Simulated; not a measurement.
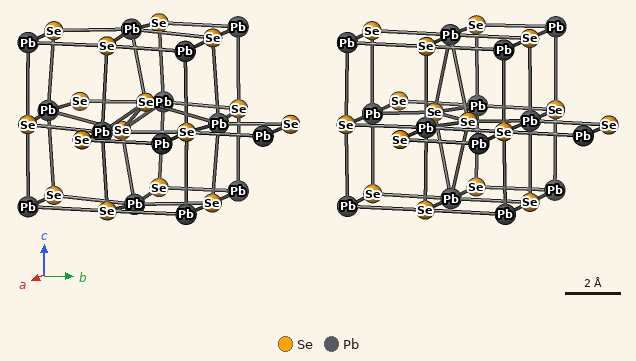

Two geometries of a defect cell of composition Se33Pb32 (cell charge −1), drawn at one scale. One is the start of a relaxation, the other its converged end. The picture is a ball-and-stick view of the atoms within 5.8 Å of the atom that moves most (axes of the cell of the calculation (origin shifted)), seen slightly off an axis.

Computed with DFT, PBEsol, PAW, plane waves. Settings: plane-wave cutoff 420 eV; k-point mesh 1 × 1 × 1; mesh shifted by (0.25, 0.25, 0.25); collinear spin; atoms relaxed in a fixed cell; force threshold 0.03 eV/Å; at most 80 steps.

Which one is relaxed?

The left one is the relaxed one. The atoms of the start lie slightly off their symmetric places, so part of the fall in energy undoes that. A Se atom moves most: 0.75 Å along [−1 −1 3]. Largest moves by element: Se 0.75 Å, Pb 0.31 Å. The cell doesn't change. Some distances before and after: Pb–Se 3.314 → 4.022 Å, Pb–Se 3.312 → 3.952 Å, Pb–Se 3.340 → 2.813 Å, Pb–Se 2.294 → 2.809 Å. Among the angles between lasting bonds that change: Pb–Se–Pb 137.4° → 115.9°, Se–Pb–Se 90.3° → 69.6°, Pb–Se–Pb 137.9° → 118.1°. Over 8 geometry steps the energy falls by 4.510 eV per cell of the calculation. The largest force component goes from 5.9 to 0.016 eV/Å. The program noted that the starting moments weren't kept. The run may lie on a higher electronic state than the lowest, so the end point isn't shown to be the ground-state structure. The run took 15 s on 1 × NVIDIA GB200 with 8 threads of Arm Neoverse-V2, peak memory 2.4 GiB.

Limits of the set-up: the cell is charged, on a uniform background, and energies carry no finite-size correction.
